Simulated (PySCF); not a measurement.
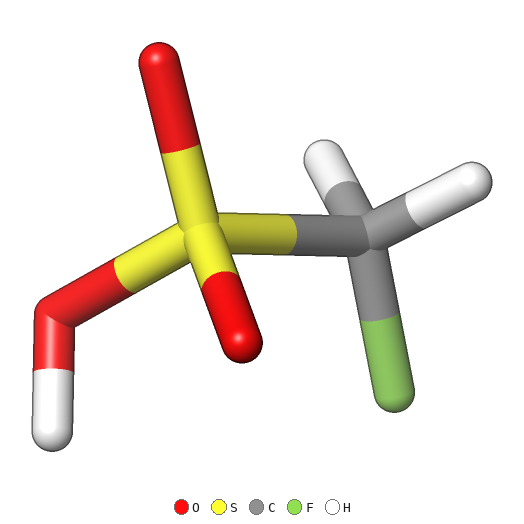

The computed structure is the end point of a PBE0-D3(BJ)/def2-SVP optimisation. No frequency run is at hand to confirm it as a minimum.

Give the structural formula.

SMILES: O=S(=O)(O)CF

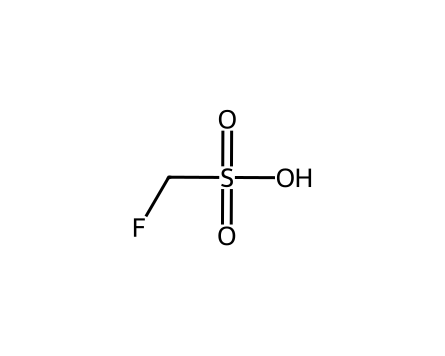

Run time: the PBE0-D3(BJ)/def2-SVP geometry optimisation behind this (9 atoms in its input) took 29 s of wall time on one thread of Arm Neoverse V2, with a peak memory of 0.43 GiB. The host was shared, so the time is rough.
